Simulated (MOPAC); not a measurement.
**C₃H₉NSi: geometry relaxation (part 1 of 5)**

C₃H₉NSi, SMILES C=C[SiH2]CN, computed with PM6-D3H4, closed shell, dispersion D3H4 (MOPAC 23.2.5).

The atoms were displaced at random from an optimised geometry.

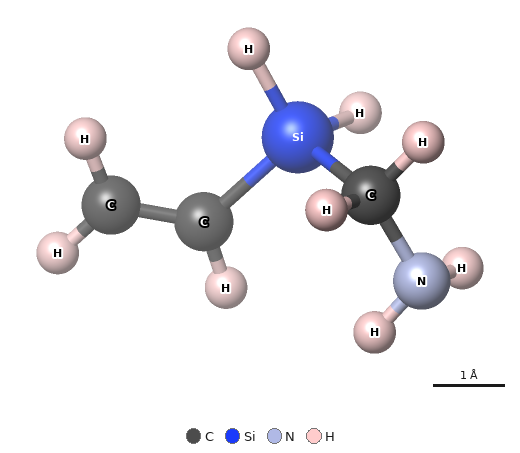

**Figure 1.** The input geometry (ball-and-stick view, seen at a tilt). Bond lengths as drawn: C–C 1.33 Å, C–H 1.07 to 1.12 Å, C–N 1.46 Å, C–Si 1.87 to 1.88 Å, H–N 1.02 Å and H–Si 1.49 to 1.50 Å.

The input (calc.mop)
```
EF CYCLES=300 DISP BONDS MULLIK GNORM=0.05 PM6-D3H4 AUX(PRECISION=6) THREADS=1
job C3H9NSi
C=C[SiH2]CN
C     -1.547089     0.867384     1.811984
C     -0.883851     0.900487     0.655852
Si     0.847517     0.203333     0.430668
C      0.814977    -1.179775    -0.828272
N      0.368245    -0.821147    -2.170680
H     -1.081679     0.448443     2.709372
H     -2.530702     1.267865     1.940000
H     -1.371918     1.364240    -0.200988
H      1.735097     1.292364    -0.071874
H      1.338919    -0.227261     1.779954
H      1.844148    -1.616620    -0.898708
H      0.212530    -2.017608    -0.447738
H     -0.599741    -0.492387    -2.138905
H      0.913768    -0.037922    -2.525192
```

Launched with:
```bash
mopac calc.mop
```

What the program printed
```
MOPAC v23.2.5
PM6-D3H4 CALCULATION RESULTS

 *  PM6-D3H4   - CORRECT DISPERSION AND HYDROGEN BOND TERMS USING THE D3H4 METHOD
 *  EF         - USE EF ROUTINE FOR MINIMUM SEARCH
 *  THREADS=1  - MULTI-THREADING NOT USED
 *  CYCLES=    - DO A MAXIMUM OF 300 STEPS
 *  GNORM      - EXIT WHEN GRADIENT NORM DROPS BELOW 0.050
 *  AUX        - OUTPUT AUXILIARY INFORMATION
 *  DISP       - PRINT DISPERSION AND HYDROGEN BOND ENERGIES
 *  BONDS      - FINAL BOND-ORDER MATRIX TO BE PRINTED
 *  MULLIK     - THE MULLIKEN ANALYSIS TO BE PERFORMED
EF CYCLES=300 DISP BONDS MULLIK GNORM=0.05 PM6-D3H4 AUX(PRECISION=6) THREADS=1
 job C3H9NSi
 C=C[SiH2]CN
   ATOM   CHEMICAL          X               Y               Z
  NUMBER   SYMBOL      (ANGSTROMS)     (ANGSTROMS)     (ANGSTROMS)

     1       C         -1.54708900  *   0.86738400  *   1.81198400  *
     2       C         -0.88385100  *   0.90048700  *   0.65585200  *
     3      Si          0.84751700  *   0.20333300  *   0.43066800  *
     4       C          0.81497700  *  -1.17977500  *  -0.82827200  *
     5       N          0.36824500  *  -0.82114700  *  -2.17068000  *
     6       H         -1.08167900  *   0.44844300  *   2.70937200  *
     7       H         -2.53070200  *   1.26786500  *   1.94000000  *
     8       H         -1.37191800  *   1.36424000  *  -0.20098800  *
     9       H          1.73509700  *   1.29236400  *  -0.07187400  *
    10       H          1.33891900  *  -0.22726100  *   1.77995400  *
    11       H          1.84414800  *  -1.61662000  *  -0.89870800  *
    12       H          0.21253000  *  -2.01760800  *  -0.44773800  *
    13       H         -0.59974100  *  -0.49238700  *  -2.13890500  *
    14       H          0.91376800  *  -0.03792200  *  -2.52519200  *

          CARTESIAN COORDINATES

    NO.       ATOM           X           Y           Z

     1         C         -1.5471      0.8674      1.8120
     2         C         -0.8839      0.9005      0.6559
     3        Si          0.8475      0.2033      0.4307
     4         C          0.8150     -1.1798     -0.8283
     5         N          0.3682     -0.8211     -2.1707
     6         H         -1.0817      0.4484      2.7094
     7         H         -2.5307      1.2679      1.9400
     8         H         -1.3719      1.3642     -0.2010
     9         H          1.7351      1.2924     -0.0719
    10         H          1.3389     -0.2273      1.7800
    11         H          1.8441     -1.6166     -0.8987
    12         H          0.2125     -2.0176     -0.4477
    13         H         -0.5997     -0.4924     -2.1389
    14         H          0.9138     -0.0379     -2.5252

           Empirical Formula: C3 H9 N Si  =    14 atoms

      MOLECULAR POINT GROUP   :   C1

      RHF CALCULATION, NO. OF DOUBLY OCCUPIED LEVELS = 15

          Geometry optimization using EF

          DIAGONAL MATRIX USED AS START HESSIAN
```

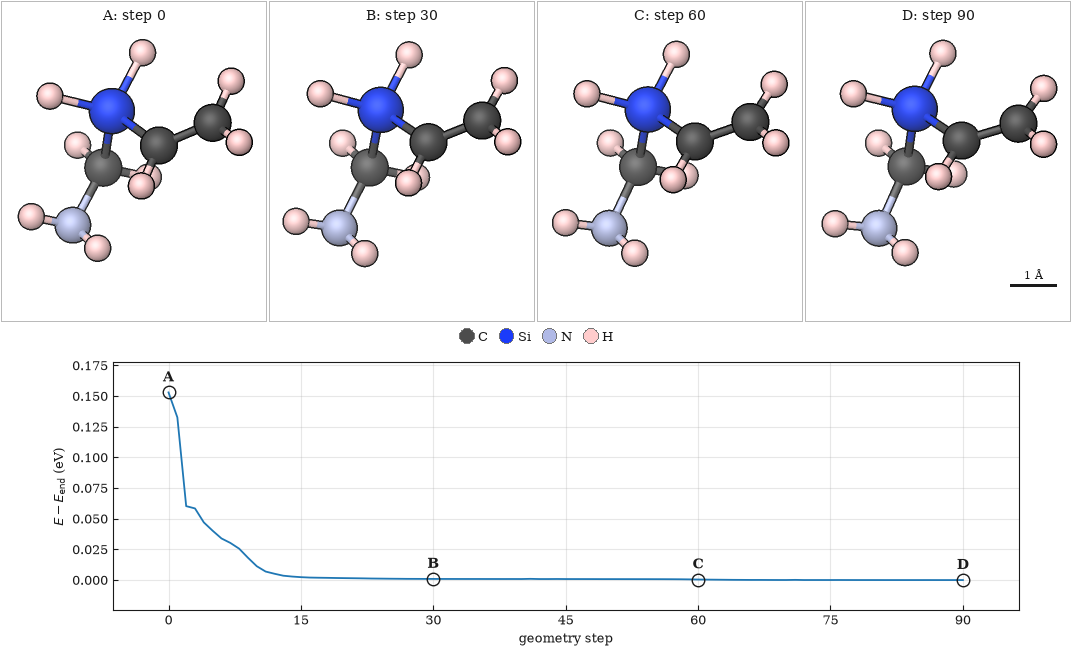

**Figure 2.** Frames of the relaxation (ball-and-stick view, seen at an oblique angle) above the curves, on which the letters mark them (steps are counted from 0).

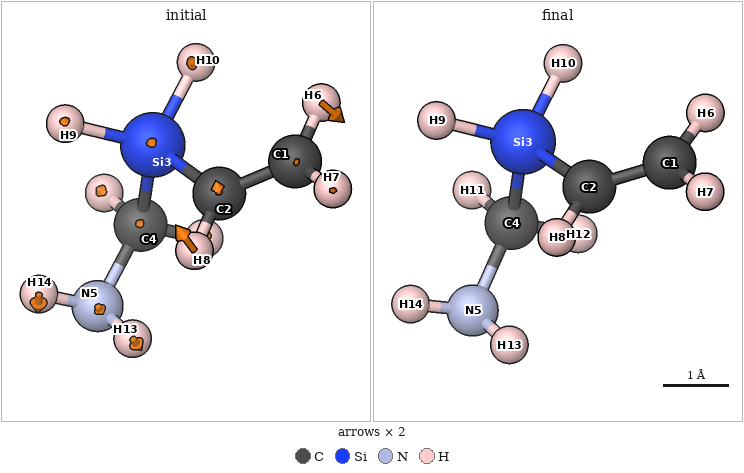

**Figure 3.** Before (left) and after (right) the relaxation, at one scale (ball-and-stick view, seen at an oblique angle). The orange arrows give the displacements, magnified 2 times. H8 moves most after the best rigid fit: 0.29 Å. By element the largest moves are H 0.29 Å, C 0.13 Å, N 0.11 Å, Si 0.09 Å. Among the contacts that change: C4–N5 1.460 → 1.494 Å, C4–H12 1.100 → 1.131 Å, C2–Si3 1.880 → 1.854 Å, C1–H7 1.070 → 1.094 Å. Among the angles that change: C4–Si3–H10 113.5° → 107.0°, Si3–C4–N5 116.3° → 122.4°, Si3–C2–H8 118.4° → 114.3°. Over 90 geometry steps the energy falls by 0.153 eV. Largest force component: 1.3 eV/Å at the start, 0.00078 eV/Å at the end. (Atoms are counted from 1 in the order of the input.)

```
 CYCLE:     1 TIME:   0.004 TIME LEFT:  2.00D  GRAD.:    68.310 HEAT:  20.10431
 CYCLE:     2 TIME:   0.004 TIME LEFT:  2.00D  GRAD.:    68.798 HEAT:  19.63504
 CYCLE:     3 TIME:   0.004 TIME LEFT:  2.00D  GRAD.:    26.723 HEAT:  17.96635
 CYCLE:     4 TIME:   0.004 TIME LEFT:  2.00D  GRAD.:    96.518 HEAT:  17.92308
 CYCLE:     5 TIME:   0.004 TIME LEFT:  2.00D  GRAD.:    24.638 HEAT:  17.66025
 CYCLE:     6 TIME:   0.000 TIME LEFT:  2.00D  GRAD.:    15.821 HEAT:  17.50377
 CYCLE:     7 TIME:   0.000 TIME LEFT:  2.00D  GRAD.:     7.440 HEAT:  17.35862
 CYCLE:     8 TIME:   0.004 TIME LEFT:  2.00D  GRAD.:    12.990 HEAT:  17.27479
 CYCLE:     9 TIME:   0.000 TIME LEFT:  2.00D  GRAD.:    15.774 HEAT:  17.16668
 CYCLE:    10 TIME:   0.004 TIME LEFT:  2.00D  GRAD.:     7.138 HEAT:  16.99561
 CYCLE:    11 TIME:   0.000 TIME LEFT:  2.00D  GRAD.:    13.308 HEAT:  16.83629
 CYCLE:    12 TIME:   0.004 TIME LEFT:  2.00D  GRAD.:    10.185 HEAT:  16.73631
 CYCLE:    13 TIME:   0.000 TIME LEFT:  2.00D  GRAD.:     5.887 HEAT:  16.69504
 CYCLE:    14 TIME:   0.004 TIME LEFT:  2.00D  GRAD.:     4.346 HEAT:  16.65812
 CYCLE:    15 TIME:   0.000 TIME LEFT:  2.00D  GRAD.:     4.216 HEAT:  16.64218
 CYCLE:    16 TIME:   0.000 TIME LEFT:  2.00D  GRAD.:     3.105 HEAT:  16.63075
 CYCLE:    17 TIME:   0.004 TIME LEFT:  2.00D  GRAD.:     2.293 HEAT:  16.62324
 CYCLE:    18 TIME:   0.000 TIME LEFT:  2.00D  GRAD.:     1.478 HEAT:  16.62016
 CYCLE:    19 TIME:   0.004 TIME LEFT:  2.00D  GRAD.:     0.921 HEAT:  16.61784
 CYCLE:    20 TIME:   0.000 TIME LEFT:  2.00D  GRAD.:     1.045 HEAT:  16.61490
 CYCLE:    21 TIME:   0.004 TIME LEFT:  2.00D  GRAD.:     1.377 HEAT:  16.61254
 CYCLE:    22 TIME:   0.000 TIME LEFT:  2.00D  GRAD.:     1.256 HEAT:  16.61042
 CYCLE:    23 TIME:   0.004 TIME LEFT:  2.00D  GRAD.:     1.087 HEAT:  16.60819
 CYCLE:    24 TIME:   0.000 TIME LEFT:  2.00D  GRAD.:     1.016 HEAT:  16.60524
 CYCLE:    25 TIME:   0.004 TIME LEFT:  2.00D  GRAD.:     0.954 HEAT:  16.60351
 CYCLE:    26 TIME:   0.000 TIME LEFT:  2.00D  GRAD.:     0.893 HEAT:  16.60169
 CYCLE:    27 TIME:   0.004 TIME LEFT:  2.00D  GRAD.:     0.769 HEAT:  16.60041
 CYCLE:    28 TIME:   0.000 TIME LEFT:  2.00D  GRAD.:     0.599 HEAT:  16.59887
 CYCLE:    29 TIME:   0.004 TIME LEFT:  2.00D  GRAD.:     0.448 HEAT:  16.59842
 CYCLE:    30 TIME:   0.000 TIME LEFT:  2.00D  GRAD.:     0.428 HEAT:  16.59786
 CYCLE:    31 TIME:   0.000 TIME LEFT:  2.00D  GRAD.:     0.450 HEAT:  16.59757
 CYCLE:    32 TIME:   0.004 TIME LEFT:  2.00D  GRAD.:     0.526 HEAT:  16.59701
 CYCLE:    33 TIME:   0.000 TIME LEFT:  2.00D  GRAD.:     0.332 HEAT:  16.59682
 CYCLE:    34 TIME:   0.004 TIME LEFT:  2.00D  GRAD.:     0.457 HEAT:  16.59655
 CYCLE:    35 TIME:   0.000 TIME LEFT:  2.00D  GRAD.:     0.337 HEAT:  16.59641
 CYCLE:    36 TIME:   0.004 TIME LEFT:  2.00D  GRAD.:     0.515 HEAT:  16.59640
 CYCLE:    37 TIME:   0.000 TIME LEFT:  2.00D  GRAD.:     0.256 HEAT:  16.59609
 CYCLE:    38 TIME:   0.004 TIME LEFT:  2.00D  GRAD.:     0.382 HEAT:  16.59597
 CYCLE:    39 TIME:   0.000 TIME LEFT:  2.00D  GRAD.:     0.214 HEAT:  16.59576
 CYCLE:    40 TIME:   0.004 TIME LEFT:  2.00D  GRAD.:     0.372 HEAT:  16.59597
 CYCLE:    41 TIME:   0.000 TIME LEFT:  2.00D  GRAD.:     0.226 HEAT:  16.59563
 CYCLE:    42 TIME:   0.004 TIME LEFT:  2.00D  GRAD.:     1.097 HEAT:  16.59908
 CYCLE:    43 TIME:   0.000 TIME LEFT:  2.00D  GRAD.:     0.248 HEAT:  16.59534
 CYCLE:    44 TIME:   0.004 TIME LEFT:  2.00D  GRAD.:     0.182 HEAT:  16.59521
 CYCLE:    45 TIME:   0.000 TIME LEFT:  2.00D  GRAD.:     0.334 HEAT:  16.59633
 CYCLE:    46 TIME:   0.004 TIME LEFT:  2.00D  GRAD.:     0.146 HEAT:  16.59512
 CYCLE:    47 TIME:   0.000 TIME LEFT:  2.00D  GRAD.:     0.165 HEAT:  16.59498
 CYCLE:    48 TIME:   0.004 TIME LEFT:  2.00D  GRAD.:     0.192 HEAT:  16.59481
 CYCLE:    49 TIME:   0.000 TIME LEFT:  2.00D  GRAD.:     0.207 HEAT:  16.59451
 CYCLE:    50 TIME:   0.004 TIME LEFT:  2.00D  GRAD.:     0.224 HEAT:  16.59409
 CYCLE:    51 TIME:   0.000 TIME LEFT:  2.00D  GRAD.:     0.186 HEAT:  16.59403
 CYCLE:    52 TIME:   0.004 TIME LEFT:  2.00D  GRAD.:     0.310 HEAT:  16.59383
 CYCLE:    53 TIME:   0.000 TIME LEFT:  2.00D  GRAD.:     0.312 HEAT:  16.59366
 CYCLE:    54 TIME:   0.004 TIME LEFT:  2.00D  GRAD.:     0.315 HEAT:  16.59337
 CYCLE:    55 TIME:   0.000 TIME LEFT:  2.00D  GRAD.:     0.271 HEAT:  16.59324
 CYCLE:    56 TIME:   0.004 TIME LEFT:  2.00D  GRAD.:     0.577 HEAT:  16.59287
 CYCLE:    57 TIME:   0.000 TIME LEFT:  2.00D  GRAD.:     0.392 HEAT:  16.59262
 CYCLE:    58 TIME:   0.004 TIME LEFT:  2.00D  GRAD.:     0.370 HEAT:  16.59193
 CYCLE:    59 TIME:   0.000 TIME LEFT:  2.00D  GRAD.:     0.757 HEAT:  16.59094
 CYCLE:    60 TIME:   0.004 TIME LEFT:  2.00D  GRAD.:     1.372 HEAT:  16.58903
 CYCLE:    61 TIME:   0.000 TIME LEFT:  2.00D  GRAD.:     2.042 HEAT:  16.58663
 CYCLE:    62 TIME:   0.004 TIME LEFT:  2.00D  GRAD.:     0.812 HEAT:  16.58465
 CYCLE:    63 TIME:   0.000 TIME LEFT:  2.00D  GRAD.:     0.718 HEAT:  16.58323
 CYCLE:    64 TIME:   0.004 TIME LEFT:  2.00D  GRAD.:     0.731 HEAT:  16.58176
 CYCLE:    65 TIME:   0.000 TIME LEFT:  2.00D  GRAD.:     0.972 HEAT:  16.58013
 CYCLE:    66 TIME:   0.004 TIME LEFT:  2.00D  GRAD.:     0.938 HEAT:  16.57944
 CYCLE:    67 TIME:   0.004 TIME LEFT:  2.00D  GRAD.:     0.531 HEAT:  16.57850
 CYCLE:    68 TIME:   0.000 TIME LEFT:  2.00D  GRAD.:     0.812 HEAT:  16.57858
 CYCLE:    69 TIME:   0.004 TIME LEFT:  2.00D  GRAD.:     0.277 HEAT:  16.57783
 CYCLE:    70 TIME:   0.000 TIME LEFT:  2.00D  GRAD.:     0.335 HEAT:  16.57731
 CYCLE:    71 TIME:   0.004 TIME LEFT:  2.00D  GRAD.:     0.242 HEAT:  16.57711
 CYCLE:    72 TIME:   0.004 TIME LEFT:  2.00D  GRAD.:     1.878 HEAT:  16.57965
 CYCLE:    73 TIME:   0.004 TIME LEFT:  2.00D  GRAD.:     0.296 HEAT:  16.57675
 CYCLE:    74 TIME:   0.000 TIME LEFT:  2.00D  GRAD.:     0.109 HEAT:  16.57694
 CYCLE:    75 TIME:   0.004 TIME LEFT:  2.00D  GRAD.:     0.144 HEAT:  16.57685
 CYCLE:    76 TIME:   0.000 TIME LEFT:  2.00D  GRAD.:     0.270 HEAT:  16.57679
 CYCLE:    77 TIME:   0.004 TIME LEFT:  2.00D  GRAD.:     1.266 HEAT:  16.57723
 CYCLE:    78 TIME:   0.000 TIME LEFT:  2.00D  GRAD.:     0.420 HEAT:  16.57689
 CYCLE:    79 TIME:   0.004 TIME LEFT:  2.00D  GRAD.:     0.071 HEAT:  16.57659
 CYCLE:    80 TIME:   0.000 TIME LEFT:  2.00D  GRAD.:     0.175 HEAT:  16.57654
 CYCLE:    81 TIME:   0.004 TIME LEFT:  2.00D  GRAD.:     0.254 HEAT:  16.57647
 CYCLE:    82 TIME:   0.000 TIME LEFT:  2.00D  GRAD.:     0.299 HEAT:  16.57631
 CYCLE:    83 TIME:   0.004 TIME LEFT:  2.00D  GRAD.:     0.122 HEAT:  16.57631
 CYCLE:    84 TIME:   0.000 TIME LEFT:  2.00D  GRAD.:     0.157 HEAT:  16.57629
 CYCLE:    85 TIME:   0.004 TIME LEFT:  2.00D  GRAD.:     0.075 HEAT:  16.57626
 CYCLE:    86 TIME:   0.004 TIME LEFT:  2.00D  GRAD.:     0.066 HEAT:  16.57619
 CYCLE:    87 TIME:   0.000 TIME LEFT:  2.00D  GRAD.:     0.463 HEAT:  16.57635
 CYCLE:    88 TIME:   0.000 TIME LEFT:  2.00D  GRAD.:     0.160 HEAT:  16.57615
 CYCLE:    89 TIME:   0.004 TIME LEFT:  2.00D  GRAD.:     0.054 HEAT:  16.57612
 CYCLE:    90 TIME:   0.000 TIME LEFT:  2.00D  GRAD.:     0.068 HEAT:  16.57614
 CYCLE:    91 TIME:   0.004 TIME LEFT:  2.00D  GRAD.:     0.032 HEAT:  16.57612

     GRADIENT =  0.03180 IS LESS THAN CUTOFF =  0.05000

 -------------------------------------------------------------------------------
 EF CYCLES=300 DISP BONDS MULLIK GNORM=0.05 PM6-D3H4 AUX(PRECISION=6) THREADS=1
 job C3H9NSi
 C=C[SiH2]CN

     GEOMETRY OPTIMISED USING EIGENVECTOR FOLLOWING (EF).
     SCF FIELD WAS ACHIEVED

                              PM6-D3H4 CALCULATION

          FINAL HEAT OF FORMATION =         16.57612 KCAL/MOL =      69.35449 KJ/MOL

          TOTAL ENERGY            =     -17107.76578 KCAL/MOL = ELECTRONIC ENERGY + CORE-CORE REPULSION
          ENERGY OF ATOMS         =      17119.53124 KCAL/MOL
                              SUM =         11.76546 KCAL/MOL
          DISPERSION ENERGY       =         -1.35249 KCAL/MOL
          H - H CORRECTION ENERGY =          6.16315 KCAL/MOL
                              SUM =         16.57612 KCAL/MOL = FINAL HEAT OF FORMATION

          TOTAL ENERGY            =       -741.86294 EV
          ELECTRONIC ENERGY       =      -2799.00346 EV
          CORE-CORE REPULSION     =       2057.14052 EV
          COSMO AREA              =        141.78 SQUARE ANGSTROMS
          COSMO VOLUME            =        134.47 CUBIC ANGSTROMS

          GRADIENT NORM           =          0.03180          =       0.00850 PER ATOM
          IONIZATION POTENTIAL    =          8.609513 EV
          HOMO LUMO ENERGIES (EV) =         -8.610  0.167
          NO. OF FILLED LEVELS    =         15
          MOLECULAR WEIGHT        =         87.1963         POINT GROUP:  C1

          MOLECULAR DIMENSIONS (Angstroms)

            Atom       Atom       Distance
            H    11    H     7     5.95540
            H    13    H    10     4.40519
            H    12    H     9     3.41439

          SCF CALCULATIONS        =         98

          WALL-CLOCK TIME         =      0.195 SECONDS
          COMPUTATION TIME        =      0.189 SECONDS

   ATOM   CHEMICAL          X               Y               Z
  NUMBER   SYMBOL      (ANGSTROMS)     (ANGSTROMS)     (ANGSTROMS)

     1       C         -1.58349005  *   0.81505316  *   1.80470846  *
     2       C         -0.82616579  *   0.97714646  *   0.72126415  *
     3      Si          0.86356759  *   0.26021269  *   0.45881825  *
     4       C          0.81677821  *  -1.13088596  *  -0.82305638  *
     5       N          0.33227566  *  -0.91632724  *  -2.21960420  *
     6       H         -1.27429161  *   0.22137694  *   2.66859740  *
     7       H         -2.57371612  *   1.26965741  *   1.89714594  *
     8       H         -1.19556529  *   1.58555422  *  -0.12034894  *
     9       H          1.75507717  *   1.33543730  *  -0.02111173  *
    10       H          1.40874749  *  -0.31816584  *   1.70392826  *
    11       H          1.87477867  *  -1.52925467  *  -0.90353819  *
    12       H          0.19133110  *  -1.96749191  *  -0.38849537  *
    13       H         -0.65417788  *  -0.62643581  *  -2.20106102  *
    14       H          0.89790722  *  -0.18775310  *  -2.67410848  *

                             CARTESIAN COORDINATES

   1    C       -1.583490054     0.815053159     1.804708459
   2    C       -0.826165795     0.977146461     0.721264146
   3   Si        0.863567589     0.260212686     0.458818254
   4    C        0.816778205    -1.130885964    -0.823056383
   5    N        0.332275659    -0.916327240    -2.219604199
   6    H       -1.274291614     0.221376937     2.668597396
   7    H       -2.573716117     1.269657413     1.897145941
   8    H       -1.195565295     1.585554221    -0.120348941
   9    H        1.755077175     1.335437304    -0.021111730
  10    H        1.408747489    -0.318165838     1.703928262
  11    H        1.874778675    -1.529254668    -0.903538192
  12    H        0.191331099    -1.967491906    -0.388495369
  13    H       -0.654177881    -0.626435807    -2.201061019
  14    H        0.897907215    -0.187753098    -2.674108480

           Empirical Formula: C3 H9 N Si  =    14 atoms

      MOLECULAR POINT GROUP   :   C1

                  EIGENVALUES
 -30.28980 -26.91948 -22.90463 -20.31704 -17.46481 -16.84419 -15.46352 -14.35393
 -13.61463 -12.63008 -12.33660 -11.32762 -10.72343 -10.61790  -8.60951   0.16733
   0.65412   0.96078   1.31351   1.68377   2.31074   2.55235   3.83248   4.12565
   4.50107   4.64124   5.43738   5.53509   5.82958   5.88031   6.08914   6.41820
   6.55002   7.17338

              NET ATOMIC CHARGES AND DIPOLE CONTRIBUTIONS

  ATOM NO.   TYPE          CHARGE      No. of ELECS.   s-Pop       p-Pop       d-Pop
    1          C          -0.190778        4.1908     1.12150     3.06928
    2          C          -0.426028        4.4260     1.13121     3.29481
    3         Si           0.321132        3.6789     1.19200     1.83792     0.64895
    4          C          -0.448356        4.4484     1.09734     3.35102
    5          N          -0.471773        5.4718     1.60368     3.86809
    6          H           0.138546        0.8615     0.86145
    7          H           0.134130        0.8659     0.86587
    8          H           0.163191        0.8368     0.83681
    9          H           0.008572        0.9914     0.99143
   10          H           0.008301        0.9917     0.99170
   11          H           0.179043        0.8210     0.82096
   12          H           0.178128        0.8219     0.82187
   13          H           0.203165        0.7968     0.79683
   14          H           0.202725        0.7973     0.79728
 DIPOLE           X         Y         Z       TOTAL
 POINT-CHG.     0.659     0.625     1.490     1.745
 HYBRID        -1.250     0.740    -0.073     1.454
 SUM           -0.591     1.365     1.416     2.054

          ATOMIC ORBITAL ELECTRON POPULATIONS

     Atom    s        px        py        pz      x^2-y^2     xz        z^2       yz        xy
    1  C   1.12150   1.05151   0.98954   1.02823
    2  C   1.13121   1.16564   1.07800   1.05117
    3 Si   1.19200   0.57739   0.62087   0.63967   0.08265   0.10032   0.11463   0.17049   0.18086
    4  C   1.09734   1.13979   1.22298   0.98824
    5  N   1.60368   1.15988   1.53887   1.16935
    6  H   0.86145
    7  H   0.86587
    8  H   0.83681
    9  H   0.99143
   10  H   0.99170
   11  H   0.82096
   12  H   0.82187
   13  H   0.79683
   14  H   0.79728

          BONDING CONTRIBUTION OF EACH M.O.

  1.5416  1.9587  1.8791  1.9011  1.8225  1.9547  1.9607  2.0580  2.0079  1.9594
  1.5097  2.0667  1.9747  1.9793  0.9503 -1.0134 -0.4490 -0.5816 -0.3135 -0.1401
 -1.1496 -1.7384 -1.8315 -1.4572 -1.6840 -1.7766 -1.9060 -1.8958 -1.9501 -1.8676
 -1.9807 -1.9579 -1.9186 -1.9130

            (VALENCIES)   BOND ORDERS

     1  C     (3.955)     2  C 1.947     7  H 0.969     6  H 0.969     3 Si 0.061

     2  C     (3.906)     1  C 1.947     3 Si 0.977     8  H 0.942     4  C 0.014    10  H 0.011

     3 Si     (4.066)     4  C 0.979     2  C 0.977    10  H 0.965     9  H 0.964     1  C 0.061     5  N 0.034
                         11  H 0.029    12  H 0.025     8  H 0.020
```
